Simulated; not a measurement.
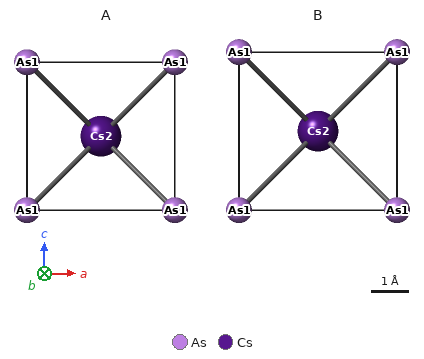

Two geometries of crystalline CsAs (a generated structure, set up in Pm-3m), drawn at one scale. One is the start of a relaxation, the other its converged end. A ball-and-stick model of the cell of the calculation, seen along the b axis.

Theory: DFT, PAW plane waves, r2SCAN. Set-up: plane-wave cutoff 500 eV; k-point mesh 9 × 9 × 9; occupations cold; smearing width 0.2969 eV; no spin polarisation; cell and atoms relaxed; at most 40 steps.

### Which of the two is the end point?

Structure B is the relaxed one. The start is a swapped structure. Over 3 accepted moves (4 points after the start) the energy falls by 92.4 meV per atom. All forces vanish by symmetry, so only the cell relaxes. The pressure goes from 5.09 to −0.02 GPa. The SCF was repeated once at an unchanged geometry on a basis and grid sized afresh for the cell, which shifted the energy by 0.4 meV per atom at most. No atom moves by more than 0.005 Å relative to the cell. The volume changes by +21.9 %, with a = b = c 3.999 → 4.272 Å (+6.8 %). Some distances before and after: As1–Cs2 3.463 → 3.700 Å. The space group stays Pm-3m (No. 221). The run took 27 s on 2 threads of Intel(R) Xeon(R) Platinum 8375C CPU @ 2.90GHz (Ice Lake) (shared host), peak memory 0.59 GiB.
